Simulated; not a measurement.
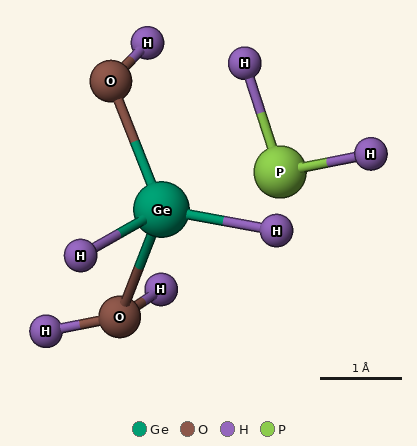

Fig. 1: The input geometry (ball-and-stick view, seen at a tilt). Sticks mark near contacts.

Molecular dynamics of GePH7O2 (part 1 of 4)

The run: molecular dynamics of GePH7O2. Method and program: RHF/def2-SVP.

It belongs to a series of runs on one base structure; here: dynamics from the highest image of the converged band.

### What the program printed
```
Engine: dft, aarch64-unknown-linux-gnu
Functional definition: HF
  exchange = exact_x
  correlation = 0
1175 factors; integrals over basis functions are off by at most 3.5e-4 eV
mean field evaluation 1: about -69912.0585 eV, gradient 4.0e1 eV
mean field evaluation 2: about -69912.1086 eV, gradient 4.0e1 eV
mean field evaluation 4: about -69915.5701 eV, gradient 3.4e0 eV
mean field evaluation 8: about -69915.6163 eV, gradient 3.7e-4 eV
mean field -69915.61631491 eV, -2569.3515090659 hartree, gradient 1.4e-5 eV, S^2 0.000000; 0 other end points of the search recorded, 0 dependent functions left out
the calculation of the forces begins
reference -69915.61631491 eV, -2569.3515090659 hartree; 35, 35 occupied and 78, 78 virtual orbitals, 1175 factors
md step     0: t =     0.00 fs  T =   100.0 K  F+E_penalty+E_count = -69915.61631491 eV  E_kin = 0.116334 eV  conserved = -69915.49998091 eV  (33 SCF iters)
these checks for a lower state are left out or cut short: starts, cluster_reference, orbital_swaps, neighbouring_geometries, increment
1175 factors; integrals over basis functions are off by at most 3.5e-4 eV
mean field evaluation 16: about -69915.6127 eV, gradient 1.1e-3 eV
mean field -69915.61274414 eV, -2569.3513778427 hartree, gradient 1.4e-5 eV, S^2 0.000000; 0 other end points of the search recorded, 0 dependent functions left out
the calculation of the forces begins
reference -69915.61274414 eV, -2569.3513778427 hartree; 35, 35 occupied and 78, 78 virtual orbitals, 1175 factors
md step     1: t =     0.50 fs  T =    97.0 K  F+E_penalty+E_count = -69915.61274414 eV  E_kin = 0.112832 eV  conserved = -69915.49991223 eV  (34 SCF iters)
[... from here on the SCF iterations and repeated set-up lines of each step are left out, up to the last step ...]
md step     2: t =     1.00 fs  T =    89.2 K  F+E_penalty+E_count = -69915.60348543 eV  E_kin = 0.103762 eV  conserved = -69915.49972382 eV  (34 SCF iters)
md step     3: t =     1.50 fs  T =    79.1 K  F+E_penalty+E_count = -69915.59149035 eV  E_kin = 0.091989 eV  conserved = -69915.49950134 eV  (34 SCF iters)
md step     4: t =     2.00 fs  T =    69.5 K  F+E_penalty+E_count = -69915.58022887 eV  E_kin = 0.080885 eV  conserved = -69915.49934356 eV  (34 SCF iters)
md step     5: t =     2.50 fs  T =    62.6 K  F+E_penalty+E_count = -69915.57218000 eV  E_kin = 0.072876 eV  conserved = -69915.49930381 eV  (34 SCF iters)
md step     6: t =     3.00 fs  T =    59.0 K  F+E_penalty+E_count = -69915.56801016 eV  E_kin = 0.068646 eV  conserved = -69915.49936443 eV  (34 SCF iters)
md step     7: t =     3.50 fs  T =    57.9 K  F+E_penalty+E_count = -69915.56682515 eV  E_kin = 0.067364 eV  conserved = -69915.49946099 eV  (35 SCF iters)
md step     8: t =     4.00 fs  T =    58.1 K  F+E_penalty+E_count = -69915.56714523 eV  E_kin = 0.067614 eV  conserved = -69915.49953079 eV  (35 SCF iters)
md step     9: t =     4.50 fs  T =    58.7 K  F+E_penalty+E_count = -69915.56787500 eV  E_kin = 0.068327 eV  conserved = -69915.49954801 eV  (35 SCF iters)
md step    10: t =     5.00 fs  T =    59.5 K  F+E_penalty+E_count = -69915.56872168 eV  E_kin = 0.069194 eV  conserved = -69915.49952784 eV  (35 SCF iters)
md step    11: t =     5.50 fs  T =    60.6 K  F+E_penalty+E_count = -69915.56996622 eV  E_kin = 0.070456 eV  conserved = -69915.49951039 eV  (35 SCF iters)
md step    12: t =     6.00 fs  T =    62.2 K  F+E_penalty+E_count = -69915.57184376 eV  E_kin = 0.072310 eV  conserved = -69915.49953368 eV  (35 SCF iters)
md step    13: t =     6.50 fs  T =    63.9 K  F+E_penalty+E_count = -69915.57395212 eV  E_kin = 0.074342 eV  conserved = -69915.49960998 eV  (35 SCF iters)
md step    14: t =     7.00 fs  T =    64.8 K  F+E_penalty+E_count = -69915.57506603 eV  E_kin = 0.075351 eV  conserved = -69915.49971468 eV  (35 SCF iters)
md step    15: t =     7.50 fs  T =    63.4 K  F+E_penalty+E_count = -69915.57353053 eV  E_kin = 0.073736 eV  conserved = -69915.49979416 eV  (35 SCF iters)
md step    16: t =     8.00 fs  T =    58.7 K  F+E_penalty+E_count = -69915.56810173 eV  E_kin = 0.068310 eV  conserved = -69915.49979151 eV  (35 SCF iters)
md step    17: t =     8.50 fs  T =    50.8 K  F+E_penalty+E_count = -69915.55882857 eV  E_kin = 0.059149 eV  conserved = -69915.49967977 eV  (35 SCF iters)
md step    18: t =     9.00 fs  T =    41.2 K  F+E_penalty+E_count = -69915.54745838 eV  E_kin = 0.047973 eV  conserved = -69915.49948577 eV  (35 SCF iters)
md step    19: t =     9.50 fs  T =    32.4 K  F+E_penalty+E_count = -69915.53699780 eV  E_kin = 0.037709 eV  conserved = -69915.49928904 eV  (35 SCF iters)
md step    20: t =    10.00 fs  T =    26.9 K  F+E_penalty+E_count = -69915.53048131 eV  E_kin = 0.031299 eV  conserved = -69915.49918246 eV  (35 SCF iters)
md step    21: t =    10.50 fs  T =    26.1 K  F+E_penalty+E_count = -69915.52955445 eV  E_kin = 0.030340 eV  conserved = -69915.49921474 eV  (35 SCF iters)
md step    22: t =    11.00 fs  T =    29.5 K  F+E_penalty+E_count = -69915.53373169 eV  E_kin = 0.034373 eV  conserved = -69915.49935824 eV  (35 SCF iters)
md step    23: t =    11.50 fs  T =    35.5 K  F+E_penalty+E_count = -69915.54080884 eV  E_kin = 0.041279 eV  conserved = -69915.49952970 eV  (35 SCF iters)
md step    24: t =    12.00 fs  T =    41.7 K  F+E_penalty+E_count = -69915.54812557 eV  E_kin = 0.048480 eV  conserved = -69915.49964567 eV  (35 SCF iters)
md step    25: t =    12.50 fs  T =    46.6 K  F+E_penalty+E_count = -69915.55385118 eV  E_kin = 0.054182 eV  conserved = -69915.49966882 eV  (36 SCF iters)
md step    26: t =    13.00 fs  T =    49.8 K  F+E_penalty+E_count = -69915.55758244 eV  E_kin = 0.057964 eV  conserved = -69915.49961824 eV  (36 SCF iters)
md step    27: t =    13.50 fs  T =    52.0 K  F+E_penalty+E_count = -69915.56006679 eV  E_kin = 0.060517 eV  conserved = -69915.49954953 eV  (35 SCF iters)
md step    28: t =    14.00 fs  T =    54.0 K  F+E_penalty+E_count = -69915.56235073 eV  E_kin = 0.062830 eV  conserved = -69915.49952058 eV  (35 SCF iters)
md step    29: t =    14.50 fs  T =    56.2 K  F+E_penalty+E_count = -69915.56488754 eV  E_kin = 0.065328 eV  conserved = -69915.49955937 eV  (36 SCF iters)
md step    30: t =    15.00 fs  T =    58.0 K  F+E_penalty+E_count = -69915.56710261 eV  E_kin = 0.067454 eV  conserved = -69915.49964851 eV  (36 SCF iters)
md step    31: t =    15.50 fs  T =    58.4 K  F+E_penalty+E_count = -69915.56765885 eV  E_kin = 0.067925 eV  conserved = -69915.49973384 eV  (35 SCF iters)
md step    32: t =    16.00 fs  T =    56.3 K  F+E_penalty+E_count = -69915.56529835 eV  E_kin = 0.065547 eV  conserved = -69915.49975094 eV  (36 SCF iters)
md step    33: t =    16.50 fs  T =    51.7 K  F+E_penalty+E_count = -69915.55983121 eV  E_kin = 0.060169 eV  conserved = -69915.49966197 eV  (35 SCF iters)
md step    34: t =    17.00 fs  T =    45.7 K  F+E_penalty+E_count = -69915.55270470 eV  E_kin = 0.053221 eV  conserved = -69915.49948405 eV  (35 SCF iters)
md step    35: t =    17.50 fs  T =    40.8 K  F+E_penalty+E_count = -69915.54671253 eV  E_kin = 0.047419 eV  conserved = -69915.49929363 eV  (35 SCF iters)
md step    36: t =    18.00 fs  T =    39.2 K  F+E_penalty+E_count = -69915.54480300 eV  E_kin = 0.045611 eV  conserved = -69915.49919213 eV  (35 SCF iters)
md step    37: t =    18.50 fs  T =    42.4 K  F+E_penalty+E_count = -69915.54852848 eV  E_kin = 0.049283 eV  conserved = -69915.49924499 eV  (35 SCF iters)
md step    38: t =    19.00 fs  T =    49.5 K  F+E_penalty+E_count = -69915.55706335 eV  E_kin = 0.057629 eV  conserved = -69915.49943441 eV  (35 SCF iters)
md step    39: t =    19.50 fs  T =    58.3 K  F+E_penalty+E_count = -69915.56747826 eV  E_kin = 0.067810 eV  conserved = -69915.49966829 eV  (34 SCF iters)
md step    40: t =    20.00 fs  T =    65.6 K  F+E_penalty+E_count = -69915.57614055 eV  E_kin = 0.076303 eV  conserved = -69915.49983789 eV  (35 SCF iters)
md step    41: t =    20.50 fs  T =    69.2 K  F+E_penalty+E_count = -69915.58038391 eV  E_kin = 0.080506 eV  conserved = -69915.49987829 eV  (34 SCF iters)
md step    42: t =    21.00 fs  T =    68.5 K  F+E_penalty+E_count = -69915.57952449 eV  E_kin = 0.079730 eV  conserved = -69915.49979412 eV  (35 SCF iters)
md step    43: t =    21.50 fs  T =    64.6 K  F+E_penalty+E_count = -69915.57481118 eV  E_kin = 0.075166 eV  conserved = -69915.49964533 eV  (35 SCF iters)
md step    44: t =    22.00 fs  T =    59.3 K  F+E_penalty+E_count = -69915.56851222 eV  E_kin = 0.069003 eV  conserved = -69915.49950958 eV  (36 SCF iters)
md step    45: t =    22.50 fs  T =    54.4 K  F+E_penalty+E_count = -69915.56271274 eV  E_kin = 0.063269 eV  conserved = -69915.49944343 eV  (35 SCF iters)
md step    46: t =    23.00 fs  T =    50.7 K  F+E_penalty+E_count = -69915.55843370 eV  E_kin = 0.058975 eV  conserved = -69915.49945892 eV  (35 SCF iters)
md step    47: t =    23.50 fs  T =    48.1 K  F+E_penalty+E_count = -69915.55544394 eV  E_kin = 0.055921 eV  conserved = -69915.49952306 eV  (35 SCF iters)
md step    48: t =    24.00 fs  T =    45.7 K  F+E_penalty+E_count = -69915.55276809 eV  E_kin = 0.053189 eV  conserved = -69915.49957934 eV  (35 SCF iters)
md step    49: t =    24.50 fs  T =    43.0 K  F+E_penalty+E_count = -69915.54956261 eV  E_kin = 0.049984 eV  conserved = -69915.49957836 eV  (35 SCF iters)
md step    50: t =    25.00 fs  T =    39.9 K  F+E_penalty+E_count = -69915.54587383 eV  E_kin = 0.046367 eV  conserved = -69915.49950682 eV  (35 SCF iters)
md step    51: t =    25.50 fs  T =    37.3 K  F+E_penalty+E_count = -69915.54282385 eV  E_kin = 0.043422 eV  conserved = -69915.49940155 eV  (35 SCF iters)
md step    52: t =    26.00 fs  T =    36.7 K  F+E_penalty+E_count = -69915.54202662 eV  E_kin = 0.042693 eV  conserved = -69915.49933360 eV  (35 SCF iters)
md step    53: t =    26.50 fs  T =    38.8 K  F+E_penalty+E_count = -69915.54450142 eV  E_kin = 0.045140 eV  conserved = -69915.49936181 eV  (36 SCF iters)
md step    54: t =    27.00 fs  T =    43.2 K  F+E_penalty+E_count = -69915.54978813 eV  E_kin = 0.050301 eV  conserved = -69915.49948716 eV  (35 SCF iters)
md step    55: t =    27.50 fs  T =    48.4 K  F+E_penalty+E_count = -69915.55594432 eV  E_kin = 0.056298 eV  conserved = -69915.49964670 eV  (35 SCF iters)
md step    56: t =    28.00 fs  T =    52.2 K  F+E_penalty+E_count = -69915.56050172 eV  E_kin = 0.060745 eV  conserved = -69915.49975664 eV  (35 SCF iters)
md step    57: t =    28.50 fs  T =    53.3 K  F+E_penalty+E_count = -69915.56174778 eV  E_kin = 0.061981 eV  conserved = -69915.49976675 eV  (34 SCF iters)
md step    58: t =    29.00 fs  T =    51.4 K  F+E_penalty+E_count = -69915.55951110 eV  E_kin = 0.059826 eV  conserved = -69915.49968510 eV  (34 SCF iters)
md step    59: t =    29.50 fs  T =    47.7 K  F+E_penalty+E_count = -69915.55505058 eV  E_kin = 0.055485 eV  conserved = -69915.49956559 eV  (35 SCF iters)
md step    60: t =    30.00 fs  T =    43.6 K  F+E_penalty+E_count = -69915.55023590 eV  E_kin = 0.050765 eV  conserved = -69915.49947128 eV  (34 SCF iters)
md step    61: t =    30.50 fs  T =    40.5 K  F+E_penalty+E_count = -69915.54656708 eV  E_kin = 0.047126 eV  conserved = -69915.49944074 eV  (35 SCF iters)
md step    62: t =    31.00 fs  T =    38.8 K  F+E_penalty+E_count = -69915.54456105 eV  E_kin = 0.045088 eV  conserved = -69915.49947324 eV  (36 SCF iters)
md step    63: t =    31.50 fs  T =    38.0 K  F+E_penalty+E_count = -69915.54375135 eV  E_kin = 0.044216 eV  conserved = -69915.49953518 eV  (34 SCF iters)
md step    64: t =    32.00 fs  T =    37.5 K  F+E_penalty+E_count = -69915.54320802 eV  E_kin = 0.043627 eV  conserved = -69915.49958065 eV  (34 SCF iters)
md step    65: t =    32.50 fs  T =    36.7 K  F+E_penalty+E_count = -69915.54225887 eV  E_kin = 0.042684 eV  conserved = -69915.49957449 eV  (34 SCF iters)
md step    66: t =    33.00 fs  T =    35.7 K  F+E_penalty+E_count = -69915.54103764 eV  E_kin = 0.041526 eV  conserved = -69915.49951166 eV  (34 SCF iters)
md step    67: t =    33.50 fs  T =    35.3 K  F+E_penalty+E_count = -69915.54054844 eV  E_kin = 0.041122 eV  conserved = -69915.49942623 eV  (36 SCF iters)
md step    68: t =    34.00 fs  T =    36.7 K  F+E_penalty+E_count = -69915.54211854 eV  E_kin = 0.042739 eV  conserved = -69915.49937967 eV  (35 SCF iters)
md step    69: t =    34.50 fs  T =    40.4 K  F+E_penalty+E_count = -69915.54644973 eV  E_kin = 0.047028 eV  conserved = -69915.49942220 eV  (35 SCF iters)
md step    70: t =    35.00 fs  T =    45.8 K  F+E_penalty+E_count = -69915.55285577 eV  E_kin = 0.053304 eV  conserved = -69915.49955221 eV  (35 SCF iters)
md step    71: t =    35.50 fs  T =    51.2 K  F+E_penalty+E_count = -69915.55930309 eV  E_kin = 0.059597 eV  conserved = -69915.49970658 eV  (35 SCF iters)
md step    72: t =    36.00 fs  T =    54.7 K  F+E_penalty+E_count = -69915.56337693 eV  E_kin = 0.063577 eV  conserved = -69915.49979974 eV  (35 SCF iters)
md step    73: t =    36.50 fs  T =    54.9 K  F+E_penalty+E_count = -69915.56359305 eV  E_kin = 0.063814 eV  conserved = -69915.49977890 eV  (35 SCF iters)
md step    74: t =    37.00 fs  T =    52.1 K  F+E_penalty+E_count = -69915.56021327 eV  E_kin = 0.060557 eV  conserved = -69915.49965625 eV  (35 SCF iters)
md step    75: t =    37.50 fs  T =    47.8 K  F+E_penalty+E_count = -69915.55507854 eV  E_kin = 0.055582 eV  conserved = -69915.49949688 eV  (35 SCF iters)
md step    76: t =    38.00 fs  T =    44.0 K  F+E_penalty+E_count = -69915.55061959 eV  E_kin = 0.051240 eV  conserved = -69915.49937935 eV  (35 SCF iters)
md step    77: t =    38.50 fs  T =    42.4 K  F+E_penalty+E_count = -69915.54864726 eV  E_kin = 0.049294 eV  conserved = -69915.49935318 eV  (35 SCF iters)
md step    78: t =    39.00 fs  T =    43.1 K  F+E_penalty+E_count = -69915.54957084 eV  E_kin = 0.050152 eV  conserved = -69915.49941841 eV  (35 SCF iters)
md step    79: t =    39.50 fs  T =    45.4 K  F+E_penalty+E_count = -69915.55238544 eV  E_kin = 0.052855 eV  conserved = -69915.49953051 eV  (35 SCF iters)
md step    80: t =    40.00 fs  T =    47.9 K  F+E_penalty+E_count = -69915.55535767 eV  E_kin = 0.055732 eV  conserved = -69915.49962520 eV  (35 SCF iters)
md step    81: t =    40.50 fs  T =    49.3 K  F+E_penalty+E_count = -69915.55702811 eV  E_kin = 0.057379 eV  conserved = -69915.49964885 eV  (35 SCF iters)
md step    82: t =    41.00 fs  T =    49.4 K  F+E_penalty+E_count = -69915.55704573 eV  E_kin = 0.057461 eV  conserved = -69915.49958464 eV  (35 SCF iters)
md step    83: t =    41.50 fs  T =    49.0 K  F+E_penalty+E_count = -69915.55641696 eV  E_kin = 0.056950 eV  conserved = -69915.49946664 eV  (34 SCF iters)
md step    84: t =    42.00 fs  T =    49.5 K  F+E_penalty+E_count = -69915.55696811 eV  E_kin = 0.057600 eV  conserved = -69915.49936771 eV  (35 SCF iters)
md step    85: t =    42.50 fs  T =    52.3 K  F+E_penalty+E_count = -69915.56021548 eV  E_kin = 0.060855 eV  conserved = -69915.49936052 eV  (35 SCF iters)
md step    86: t =    43.00 fs  T =    57.4 K  F+E_penalty+E_count = -69915.56626372 eV  E_kin = 0.066797 eV  conserved = -69915.49946700 eV  (35 SCF iters)
md step    87: t =    43.50 fs  T =    63.5 K  F+E_penalty+E_count = -69915.57348061 eV  E_kin = 0.073842 eV  conserved = -69915.49963857 eV  (35 SCF iters)
md step    88: t =    44.00 fs  T =    68.3 K  F+E_penalty+E_count = -69915.57924273 eV  E_kin = 0.079458 eV  conserved = -69915.49978488 eV  (35 SCF iters)
md step    89: t =    44.50 fs  T =    70.0 K  F+E_penalty+E_count = -69915.58131140 eV  E_kin = 0.081480 eV  conserved = -69915.49983116 eV  (35 SCF iters)
md step    90: t =    45.00 fs  T =    68.1 K  F+E_penalty+E_count = -69915.57898299 eV  E_kin = 0.079223 eV  conserved = -69915.49975955 eV  (35 SCF iters)
md step    91: t =    45.50 fs  T =    63.4 K  F+E_penalty+E_count = -69915.57337763 eV  E_kin = 0.073766 eV  conserved = -69915.49961126 eV  (35 SCF iters)
md step    92: t =    46.00 fs  T =    57.9 K  F+E_penalty+E_count = -69915.56681238 eV  E_kin = 0.067354 eV  conserved = -69915.49945792 eV  (35 SCF iters)
md step    93: t =    46.50 fs  T =    53.6 K  F+E_penalty+E_count = -69915.56169345 eV  E_kin = 0.062330 eV  conserved = -69915.49936322 eV  (35 SCF iters)
md step    94: t =    47.00 fs  T =    51.7 K  F+E_penalty+E_count = -69915.55951956 eV  E_kin = 0.060163 eV  conserved = -69915.49935619 eV  (35 SCF iters)
md step    95: t =    47.50 fs  T =    52.4 K  F+E_penalty+E_count = -69915.56042462 eV  E_kin = 0.061001 eV  conserved = -69915.49942360 eV  (36 SCF iters)
md step    96: t =    48.00 fs  T =    54.9 K  F+E_penalty+E_count = -69915.56338120 eV  E_kin = 0.063860 eV  conserved = -69915.49952094 eV  (36 SCF iters)
md step    97: t =    48.50 fs  T =    57.9 K  F+E_penalty+E_count = -69915.56689687 eV  E_kin = 0.067303 eV  conserved = -69915.49959394 eV  (36 SCF iters)
md step    98: t =    49.00 fs  T =    60.4 K  F+E_penalty+E_count = -69915.56985557 eV  E_kin = 0.070250 eV  conserved = -69915.49960571 eV  (35 SCF iters)
md step    99: t =    49.50 fs  T =    62.3 K  F+E_penalty+E_count = -69915.57207729 eV  E_kin = 0.072518 eV  conserved = -69915.49955920 eV  (35 SCF iters)
md step   100: t =    50.00 fs  T =    64.3 K  F+E_penalty+E_count = -69915.57425077 eV  E_kin = 0.074749 eV  conserved = -69915.49950159 eV  (35 SCF iters)
md step   101: t =    50.50 fs  T =    66.8 K  F+E_penalty+E_count = -69915.57720663 eV  E_kin = 0.077712 eV  conserved = -69915.49949480 eV  (35 SCF iters)
md step   102: t =    51.00 fs  T =    70.0 K  F+E_penalty+E_count = -69915.58098688 eV  E_kin = 0.081419 eV  conserved = -69915.49956740 eV  (35 SCF iters)
md step   103: t =    51.50 fs  T =    72.8 K  F+E_penalty+E_count = -69915.58443148 eV  E_kin = 0.084746 eV  conserved = -69915.49968578 eV  (34 SCF iters)
md step   104: t =    52.00 fs  T =    73.9 K  F+E_penalty+E_count = -69915.58569622 eV  E_kin = 0.085922 eV  conserved = -69915.49977453 eV  (36 SCF iters)
md step   105: t =    52.50 fs  T =    71.9 K  F+E_penalty+E_count = -69915.58339468 eV  E_kin = 0.083624 eV  conserved = -69915.49977063 eV  (35 SCF iters)
md step   106: t =    53.00 fs  T =    67.0 K  F+E_penalty+E_count = -69915.57756486 eV  E_kin = 0.077900 eV  conserved = -69915.49966451 eV  (35 SCF iters)
md step   107: t =    53.50 fs  T =    60.4 K  F+E_penalty+E_count = -69915.56982403 eV  E_kin = 0.070321 eV  conserved = -69915.49950322 eV  (35 SCF iters)
md step   108: t =    54.00 fs  T =    54.4 K  F+E_penalty+E_count = -69915.56266055 eV  E_kin = 0.063303 eV  conserved = -69915.49935786 eV  (35 SCF iters)
md step   109: t =    54.50 fs  T =    50.8 K  F+E_penalty+E_count = -69915.55833810 eV  E_kin = 0.059053 eV  conserved = -69915.49928464 eV  (35 SCF iters)
md step   110: t =    55.00 fs  T =    50.5 K  F+E_penalty+E_count = -69915.55801538 eV  E_kin = 0.058715 eV  conserved = -69915.49930078 eV  (35 SCF iters)
md step   111: t =    55.50 fs  T =    53.4 K  F+E_penalty+E_count = -69915.56145976 eV  E_kin = 0.062075 eV  conserved = -69915.49938491 eV  (35 SCF iters)
md step   112: t =    56.00 fs  T =    58.3 K  F+E_penalty+E_count = -69915.56737217 eV  E_kin = 0.067880 eV  conserved = -69915.49949219 eV  (35 SCF iters)
md step   113: t =    56.50 fs  T =    64.1 K  F+E_penalty+E_count = -69915.57409012 eV  E_kin = 0.074515 eV  conserved = -69915.49957464 eV  (36 SCF iters)
md step   114: t =    57.00 fs  T =    69.4 K  F+E_penalty+E_count = -69915.58034534 eV  E_kin = 0.080745 eV  conserved = -69915.49960045 eV  (35 SCF iters)
md step   115: t =    57.50 fs  T =    74.1 K  F+E_penalty+E_count = -69915.58575347 eV  E_kin = 0.086182 eV  conserved = -69915.49957159 eV  (35 SCF iters)
```

Cost: the run behind this (11 atoms in its input) took 5.8 min (wall time) on 2 threads of Arm Neoverse V1, with a peak memory of 0.25 GiB. Launch command: `dft run input.yaml --threads 2 --pin off --max-ram 3072MiB --backend cpu --events-out ev --progress --plain --runs-dir out`. The host was shared, so the time is rough. The program was a development build.
